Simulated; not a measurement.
# The honeycomb GaP monolayer under a gate

Aim: charge, voltage and capacitance of the honeycomb GaP monolayer in a field-effect set-up.

Method: plane-wave DFT, PBE-D3(BJ), built-in PAW.

**1. Starting point**

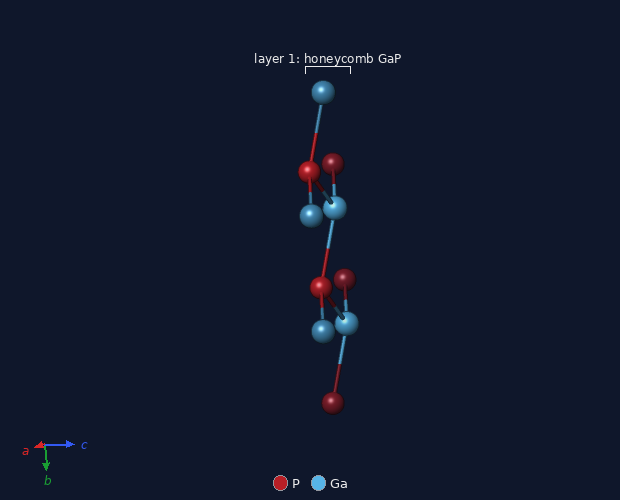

The starting structure, seen from the side, with the c axis across the page (phosphorus red, gallium blue). 1×2×1 cells are drawn. Some periodic images of atoms are drawn too.

The cell holds 2 atoms: 1 P and 1 Ga. Its edges and angles: a = 3.900 Å, b = 3.900 Å, c = 31.800 Å, α = 90.0°, β = 90.0°, γ = 120.0°. Vacuum lies along c.

**2. Relaxing the slab**

The starting cell is a guess, so the in-plane lattice and the atoms are relaxed first, with the slab cut off from its images along the normal.

Contents of input.yaml:

```yaml
crystal:
  lattice:
    - [3.9, 0.0, 0.0]
    - [-1.95, 3.3774990748, 0.0]
    - [0.0, 0.0, 31.7999999994]
  atoms:
    - { symbol: P, position: [0.6666666667, 0.3333333333, 0.4937106918] }
    - { symbol: Ga, position: [0.3333333333, 0.6666666667, 0.5062893082] }
  periodic: [true, true, false]
kpoints:
  mp_grid: { grid: [12, 12, 1] }
hamiltonian:
  xc: pbe
  dispersion: d3bj
scf:
  occupations: { method: fermi_dirac, width: 0.05 }
  convergence: { dr2_threshold: 1.0e-09 }
relax:
  f_tol: 0.004
  max_steps: 90
  cell: {}
output:
  write_potential: true
  write_density: true
  volumetric_format: npy
```

Launch:

```bash
> dft run input.yaml --threads 4 --pin off --max-ram 16384MiB --backend cpu --events-out ev --progress --plain --runs-dir out
```

Numbers of over 12 decimals in the logs are rounded to 6 here.

Output:

```text
Warning: relax.cell: scf.convergence.dr2_threshold = 1e-9 eV is looser than the 1.8491124255e-10 eV advised for a relaxation that steers and ends on the stress (1e-10 eV for each atom of the cell: 2, times the square of relax.cell.stress_2d_tol = 0.05 N/m over 10.4 Å (the atoms' height at the walk's start and 5 Å past either face), 4.808e-2 GPa, over a crystal's default 0.05). What an SCF threshold leaves in a stress goes as its square root, and in the free energy as the threshold itself, and one threshold admits the most on a small cell: [figures from the program's tests cut] Set scf.convergence.dr2_threshold to 1.8491124255e-10 eV or tighter. [rest of the remark cut]
Engine: dft, aarch64-unknown-linux-gnu
Pseudopotentials: kind: paw
Pseudopotential: P, paw, valence charge 5, recommended cutoff 420 eV (normal), P.paw
Pseudopotential: Ga, paw, valence charge 13, recommended cutoff 420 eV (normal), Ga.paw
Functional definition: PBE
  parameter kappa = 0.804
  parameter beta = 0.066725
  exchange = pbe_x(kappa = kappa, mu = beta*pi^2/3)
  correlation = pbe_c(beta = beta)
Crystal: 2 atoms, lattice volume = 418.877 Å³
Basis set: ecut = 420 eV, 8267 PW (Γ), exchange–correlation on 54×54×432 points (8 copies of the dense FFT grid, shifted against one another)
Bands: 13, of which v1, the nominal top of the filled ones, is band 9 counted from 1 (8 counted from 0)
Symmetry: 6 space group operations
Space group: P3m1 (ITA 156), of the structure as read, at distance tolerance 7.5e-5 Å
k-points: 19 of 144 (time reversal used)
Non-local potential: P, projectors of the file, l = 0: 2, l = 1: 2, l = 2: 2
Non-local potential: Ga, projectors of the file, l = 0: 2, l = 1: 2, l = 2: 3, l = 3: 1
PAW form: soft (Blöchl's): semilocal exchange-correlation on the pseudo side does not see the compensation charge
PAW one-centre angular grid: P, 110 points (default); XC on 64 Gauss nodes
PAW one-centre angular grid: Ga, 590 points (default); XC on 64 Gauss nodes
Initial density: superposition of atomic densities (neutral atoms: chi_scale 0, normalization atom), corrected by the library's trained network
Initial wavefunctions: pseudopotential atomic-orbital guess
Functional: x = pbe(κ = 0.804, μ = 0.219515), c = pbe(β = 0.066725)
SCF iter   1: F=—  HF=-4538.945216 eV  |F-HF|=—  |Δ(HF+E_count)|=         —  Δρ=1.20e-3  dr2=9.61e-3  ethr=1.77e-3  ⟨swp⟩=10.8  Hψ=2237  notcnv=0
preconditioner: auto → none  [insulator: Δε(μ)=1.603 eV  Ē_g=14.627 eV  σ=0.050 eV  W_gap=1.00  n_scr=16 (ndim 8)  ℏωp=7.7 eV  f_vac=0.839  D(μ)=0.00/eV (n_scr^D=0)  ε∞_Penn≈1.3]
SCF iter   2: F=—  HF=-4538.945193 eV  |F-HF|=—  |Δ(HF+E_count)|=   2.25e-5  Δρ=5.46e-4  dr2=3.69e-3  ethr=5.34e-5  ⟨swp⟩=3.7  Hψ=739  notcnv=0
SCF iter   3: F=—  HF=-4538.945373 eV  |F-HF|=—  |Δ(HF+E_count)|=   1.80e-4  Δρ=3.27e-4  dr2=2.28e-3  ethr=2.05e-5  ⟨swp⟩=3.8  Hψ=567  notcnv=0
SCF iter   4: F=—  HF=-4538.945228 eV  |F-HF|=—  |Δ(HF+E_count)|=   1.45e-4  Δρ=1.20e-4  dr2=9.10e-5  ethr=1.27e-5  ⟨swp⟩=2.4  Hψ=383  notcnv=0
SCF iter   5: F=—  HF=-4538.945316 eV  |F-HF|=—  |Δ(HF+E_count)|=   8.79e-5  Δρ=5.08e-5  dr2=1.01e-5  ethr=5.06e-7  ⟨swp⟩=3.4  Hψ=604  notcnv=0
SCF iter   6: F=—  HF=-4538.945338 eV  |F-HF|=—  |Δ(HF+E_count)|=   2.23e-5  Δρ=1.13e-5  dr2=3.50e-7  ethr=5.61e-8  ⟨swp⟩=3.3  Hψ=502  notcnv=0
SCF iter   7: F=—  HF=-4538.945359 eV  |F-HF|=—  |Δ(HF+E_count)|=   2.07e-5  Δρ=2.97e-6  dr2=2.33e-8  ethr=1.94e-9  ⟨swp⟩=2.9  Hψ=547  notcnv=0
SCF iter   8: F=—  HF=-4538.945359 eV  |F-HF|=—  |Δ(HF+E_count)|=   1.10e-7  Δρ=9.80e-7  dr2=3.49e-9  ethr=1.29e-10  ⟨swp⟩=2.8  Hψ=514  notcnv=0
SCF iter   9: F=-4538.945359 eV  HF=-4538.945359 eV  |F-HF|=9.67e-10  |Δ(HF+E_count)|=   5.82e-9  Δρ=1.72e-7  dr2=1.19e-10  ethr=5.56e-12  ⟨swp⟩=11.1  Hψ=1715  notcnv=0
SCF 1 converged in 9 iterations: F = -4538.945359 eV  dr2 = 1.19e-10
  greatest PAW one-centre occupation: 0.995 electrons in one spin orbital (limit 2), on the Ga atom at site 1 (counted from 0), in its partial waves of l = 2
relax step   1: F+E_penalty+E_count = -4538.94535932 eV  Δ(F+E_penalty+E_count) = +0.000e0 eV  max|allowed force component| = 3.139e-2 eV/Å  Δτ_max = 0.0000 Å  P = -0.473 N/m  Ω = 418.877 Å³  fix = [c, alpha, beta]  reactions: c +0.000 N/m  (9 SCF iters, accepted)
Crystal: 2 atoms, lattice volume = 416.777 Å³
Basis set: ecut = 420 eV, 8207 PW (Γ), exchange–correlation on 54×54×432 points (8 copies of the dense FFT grid, shifted against one another)
Initial density: handed on by an earlier stage of this run
Initial wavefunctions: those handed on with the density
iter 1 solved again at ethr=7.02e-7 eV; its pass at ethr=3.10e-3 eV (dr2=1.26e-4 eV) is discarded
SCF iter   1: F=—  HF=-4538.946881 eV  |F-HF|=—  |Δ(HF+E_count)|=         —  Δρ=1.37e-4  dr2=1.52e-4  ethr=7.02e-7  ⟨swp⟩=3.5  Hψ=1947  notcnv=0
preconditioner: auto → none  [insulator: Δε(μ)=1.706 eV  Ē_g=14.651 eV  σ=0.050 eV  W_gap=1.00  n_scr=16 (ndim 8)  ℏωp=7.7 eV  f_vac=0.837  D(μ)=0.00/eV (n_scr^D=0)  ε∞_Penn≈1.3]
SCF iter   2: F=—  HF=-4538.946836 eV  |F-HF|=—  |Δ(HF+E_count)|=   4.42e-5  Δρ=6.17e-5  dr2=4.38e-5  ethr=7.02e-7  ⟨swp⟩=3.1  Hψ=442  notcnv=0
SCF iter   3: F=—  HF=-4538.946839 eV  |F-HF|=—  |Δ(HF+E_count)|=   2.39e-6  Δρ=3.40e-5  dr2=2.63e-5  ethr=2.43e-7  ⟨swp⟩=2.8  Hψ=373  notcnv=0
SCF iter   4: F=—  HF=-4538.946835 eV  |F-HF|=—  |Δ(HF+E_count)|=   3.62e-6  Δρ=1.36e-5  dr2=7.11e-7  ethr=1.46e-7  ⟨swp⟩=2.0  Hψ=303  notcnv=0
SCF iter   5: F=—  HF=-4538.946854 eV  |F-HF|=—  |Δ(HF+E_count)|=   1.85e-5  Δρ=3.69e-6  dr2=4.92e-8  ethr=3.95e-9  ⟨swp⟩=3.1  Hψ=495  notcnv=0
SCF iter   6: F=—  HF=-4538.946854 eV  |F-HF|=—  |Δ(HF+E_count)|=   1.53e-8  Δρ=1.14e-6  dr2=4.40e-9  ethr=2.74e-10  ⟨swp⟩=2.6  Hψ=465  notcnv=0
SCF iter   7: F=-4538.946854 eV  HF=-4538.946854 eV  |F-HF|=2.30e-10  |Δ(HF+E_count)|=   3.87e-9  Δρ=2.25e-7  dr2=1.91e-10  ethr=5.56e-12  ⟨swp⟩=11.2  Hψ=1778  notcnv=0
SCF 2 converged in 7 iterations: F = -4538.946854 eV  dr2 = 1.91e-10
relax step   2: F+E_penalty+E_count = -4538.94685377 eV  Δ(F+E_penalty+E_count) = -1.494e-3 eV  max|allowed force component| = 2.073e-2 eV/Å  Δτ_max = 0.0006 Å  P = -0.242 N/m  Ω = 416.777 Å³  energy of the carried Pulay correction = +4.905e-5 eV  fix = [c, alpha, beta]  reactions: c -0.000 N/m  (7 SCF iters, accepted)
Crystal: 2 atoms, lattice volume = 414.686 Å³
Basis set: ecut = 420 eV, 8159 PW (Γ), exchange–correlation on 54×54×432 points (8 copies of the dense FFT grid, shifted against one another)
iter 1 solved again at ethr=7.01e-7 eV; its pass at ethr=3.10e-3 eV (dr2=1.26e-4 eV) is discarded
SCF iter   1: F=—  HF=-4538.947440 eV  |F-HF|=—  |Δ(HF+E_count)|=         —  Δρ=1.42e-4  dr2=1.52e-4  ethr=7.01e-7  ⟨swp⟩=3.7  Hψ=1978  notcnv=0
preconditioner: auto → none  [insulator: Δε(μ)=1.765 eV  Ē_g=14.669 eV  σ=0.050 eV  W_gap=1.00  n_scr=16 (ndim 8)  ℏωp=7.7 eV  f_vac=0.838  D(μ)=0.00/eV (n_scr^D=0)  ε∞_Penn≈1.3]
SCF iter   2: F=—  HF=-4538.947393 eV  |F-HF|=—  |Δ(HF+E_count)|=   4.68e-5  Δρ=5.77e-5  dr2=3.03e-5  ethr=7.01e-7  ⟨swp⟩=2.9  Hψ=433  notcnv=0
SCF iter   3: F=—  HF=-4538.947398 eV  |F-HF|=—  |Δ(HF+E_count)|=   5.70e-6  Δρ=3.19e-5  dr2=2.18e-5  ethr=1.68e-7  ⟨swp⟩=2.7  Hψ=377  notcnv=0
SCF iter   4: F=—  HF=-4538.947394 eV  |F-HF|=—  |Δ(HF+E_count)|=   4.87e-6  Δρ=1.43e-5  dr2=9.03e-7  ethr=1.21e-7  ⟨swp⟩=2.1  Hψ=302  notcnv=0
SCF iter   5: F=—  HF=-4538.947414 eV  |F-HF|=—  |Δ(HF+E_count)|=   2.03e-5  Δρ=3.84e-6  dr2=4.49e-8  ethr=5.02e-9  ⟨swp⟩=2.8  Hψ=466  notcnv=0
SCF iter   6: F=—  HF=-4538.947414 eV  |F-HF|=—  |Δ(HF+E_count)|=   2.36e-8  Δρ=1.01e-6  dr2=3.43e-9  ethr=2.49e-10  ⟨swp⟩=2.7  Hψ=467  notcnv=0
SCF iter   7: F=-4538.947414 eV  HF=-4538.947414 eV  |F-HF|=2.52e-10  |Δ(HF+E_count)|=   3.29e-9  Δρ=2.56e-7  dr2=2.22e-10  ethr=5.56e-12  ⟨swp⟩=11.1  Hψ=1735  notcnv=0
SCF 3 converged in 7 iterations: F = -4538.947414 eV  dr2 = 2.22e-10
relax step   3: F+E_penalty+E_count = -4538.94741396 eV  Δ(F+E_penalty+E_count) = -5.602e-4 eV  max|allowed force component| = 5.323e-3 eV/Å  Δτ_max = 0.0009 Å  P = +0.005 N/m  Ω = 414.686 Å³  energy of the carried Pulay correction = +9.814e-5 eV  fix = [c, alpha, beta]  reactions: c +0.000 N/m  (7 SCF iters, accepted)
[...]
relax step   4: F+E_penalty+E_count = -4538.94741995 eV  Δ(F+E_penalty+E_count) = -5.989e-6 eV  max|allowed force component| = 3.450e-3 eV/Å  Δτ_max = 0.0008 Å  P = +0.001 N/m  Ω = 414.762 Å³  energy of the carried Pulay correction = +9.635e-5 eV  fix = [c, alpha, beta]  reactions: c +0.000 N/m  (6 SCF iters, accepted)
Initial wavefunctions: pseudopotential atomic-orbital guess (no wavefunctions were taken with the density)
iter 1 solved again at ethr=7.58e-7 eV; its pass at ethr=3.10e-3 eV (dr2=1.36e-4 eV) is discarded
SCF iter   1: F=—  HF=-4538.947296 eV  |F-HF|=—  |Δ(HF+E_count)|=         —  Δρ=4.02e-6  dr2=1.89e-8  ethr=7.58e-7  ⟨swp⟩=4.1  Hψ=3135  notcnv=0
eigensolver tolerance schedule: the retry pair's looser diagonalisation over-reported the residual by 7229.00 of it (diagonalisation noise at an unbounded share of the residual, at the tolerance the schedule requests for it); recorded, not acted on — ethr = c·dr2/N_el stays at c = 1.0e-1
preconditioner: auto → none  [insulator: Δε(μ)=1.763 eV  Ē_g=14.667 eV  σ=0.050 eV  W_gap=1.00  n_scr=16 (ndim 8)  ℏωp=7.7 eV  f_vac=0.838  D(μ)=0.00/eV (n_scr^D=0)  ε∞_Penn≈1.3]
SCF iter   2: F=—  HF=-4538.947325 eV  |F-HF|=—  |Δ(HF+E_count)|=   2.91e-5  Δρ=2.58e-6  dr2=1.00e-8  ethr=1.05e-10  ⟨swp⟩=4.9  Hψ=783  notcnv=0
SCF iter   3: F=—  HF=-4538.947325 eV  |F-HF|=—  |Δ(HF+E_count)|=   9.84e-9  Δρ=7.18e-7  dr2=1.07e-8  ethr=5.57e-11  ⟨swp⟩=3.1  Hψ=458  notcnv=0
SCF iter   4: F=—  HF=-4538.947325 eV  |F-HF|=—  |Δ(HF+E_count)|=   1.23e-9  Δρ=4.18e-7  dr2=3.62e-9  ethr=5.57e-11  ⟨swp⟩=3.2  Hψ=449  notcnv=0
SCF iter   5: F=-4538.947325 eV  HF=-4538.947325 eV  |F-HF|=1.10e-10  |Δ(HF+E_count)|=  5.76e-10  Δρ=1.46e-7  dr2=1.79e-10  ethr=5.56e-12  ⟨swp⟩=13.9  Hψ=2471  notcnv=0
SCF 5 converged in 5 iterations: F = -4538.947325 eV  dr2 = 1.79e-10
relax step   5: F+E_penalty+E_count = -4538.94732519 eV  Δ(F+E_penalty+E_count) = +9.476e-5 eV  max|allowed force component| = 3.438e-3 eV/Å  Δτ_max = 0.0000 Å  P = +0.001 N/m  Ω = 414.762 Å³  fix = [c, alpha, beta]  reactions: c +0.000 N/m  stress off target by 9.80e-4 N/m on what of the cell is left free  SCF on the basis re-selected at this cell (its energy is not comparable with the rows above)  (5 SCF iters)
basis re-selected at this cell: Δ(F+E_penalty+E_count) = +9.476e-5 eV, ΔP = -0.000 N/m vs the last step (what re-selecting the basis moved, of the pressure what is left beyond the Pulay correction that the steps carried, after the strain that the cell walked since its last selection, with what the two solves' SCF thresholds leave and, on support functions, any second-order correction that the steps lacked; it is no m [...]
SCF converged after 5 iterations
Free energy (F): -4538.947325 eV
Harris-Foulkes:  -4538.947325 eV  (|F-HF|=1.10e-10)
Internal energy: -4538.947325 eV  (E = F + TS)
E sigma→0 (E₀):  -4538.947325 eV
Fermi energy:    -4.429666 eV
--- Per-component energies (eV) ---
  E_band       = -275.011079
  E_kinetic    = 184.167664
  E_local      = -18638.487052  (includes V_loc(G=0)·N_el)
  E_nonlocal   = 457.978303
  E_hartree    = 9127.733067
  E_xc         = -129.553475
  E_vxc        = -117.194538  (∫ρ·V_xc dr)
  E_paw        = -2557.159206  (= ΣΔE_a)
  E_vpaw       = -416.941793  (= ΣTr[D̂ρ^β])
  E_aug_tail   = -0.000112  (compensation charges beyond the density's cutoff)
  E_ewald      = 7016.631825
  E_disp       = -0.258339  (pairwise vdW)
  E_smearing   = -0.000000  (= −TS)
  E_closure    = 0.000000  (closes the sum)
  Σ components = -4538.947325   (vs F -4538.947325, Δ=0.00e0)
--- Forces (eV/Å), atoms counted from 1 ---
  atom   1  P      0.00000000    -0.00000000     0.00343523
  atom   2  Ga    -0.00000000     0.00000000    -0.00344031
  max |Σ_I F_I| component: 5.09e-6 eV/Å
--- 2D stress c σ (N/m, compression-positive) ---
        0.000980      -0.000000      -0.000000
       -0.000000       0.000980       0.000000
       -0.000000       0.000000       0.000000
  P = ½ c Tr σ = 0.0010 N/m
--- Band table (eV; the first three rows and the last of 19) ---
  k-point 0: bands = [... 5 lower, -16.3621, -7.6381, -5.7666, -5.7666, -3.5748, -1.5607, -0.4575, -0.4575]
  k-point 1: bands = [... 5 lower, -16.2904, -7.6054, -6.4449, -5.9068, -3.0030, -1.4729, -0.5171, -0.1945]
  k-point 2: bands = [... 5 lower, -16.0781, -7.9881, -7.1006, -6.2417, -2.4543, -1.3699, -0.1900, 0.0930]
  k-point 18: bands = [... 5 lower, -14.2926, -11.5221, -8.9340, -5.3375, -3.1534, 0.4045, 0.9199, 2.3651]
  the weakly bound empty levels are not read free of the cell's end (no_gap_told)
--- Relaxed structure (4 steps of the walk, 4 accepted, 1 SCFs on fresh bases) ---
  F+E_penalty+E_count = -4538.94732519 eV   max|allowed force component| = 3.438e-3 eV/Å   (the final SCF, on the basis selected at the relaxed cell)
  cell:  # Å, volume = 414.7620 Å³
    - [3.880794, 0.0, 0]
    - [-1.940397, 3.360866, 0]
    - [0, 0, 31.7999999994]
  atoms:
    - { symbol: P, position: [0.666667, 0.333333, 0.493746] }
    - { symbol: Ga, position: [0.333333, 0.666667, 0.506254] }
```

It took 13 s on 4 threads of Arm Neoverse V1, shared host; peak memory 0.65 GiB.

The steps of the relaxation:

| step | energy less that of the first step (eV) | largest force component (eV/Å) | volume (Å³) |
| --- | --- | --- | --- |
| 1 | 0.0000 | 0.0314 | 418.88 |
| 2 | -0.0015 | 0.0207 | 416.78 |
| 3 | -0.0021 | 0.0053 | 414.69 |
| 4 | -0.0021 | 0.0034 | 414.76 |
| 5* | -0.0020 | 0.0034 | 414.76 |

Relaxation steps marked * repeat the geometry before them on a plane-wave basis chosen anew for their cell, so energy and pressure can jump there.

Forces are held to the 6 operations that the run works with; a distortion that breaks them can't arise in this run.

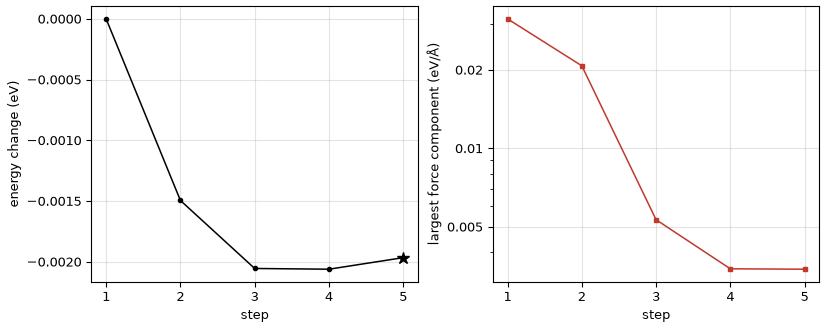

Energy and largest force along the relaxation. Stars mark steps on a basis chosen anew.

| cell as run | before | after | change |
| --- | --- | --- | --- |
| a (Å) | 3.900 | 3.881 | -0.5 % |
| b (Å) | 3.900 | 3.881 | -0.5 % |

The relaxed structure:

```xyz
2
Lattice="3.8808 0.0000 0.0000 -1.9404 3.3609 0.0000 0.0000 0.0000 31.8000" Properties=species:S:1:pos:R:3
P     1.9404    1.1203   15.7011
Ga    0.0000    2.2406   16.0989
```

The lattice constant a goes from 3.900 to 3.881 Å.

(Part 1 of 4 ends here.)

[Logs are printed without paths, hosts, clocks, repeated set-up lines and the standing remarks that a program may print on its own settings, such as how far it seeks lower states.]

[Hosts, paths, dates, database ids (printed as entryN), source tags and the programs' standing remarks are cut or masked in the printed files.]

[Maps of the electrostatic potential energy from the program leave out the sawtooth potential of an applied field or a dipole correction, so their vacuum need not be flat; planar profiles and work functions include it.]
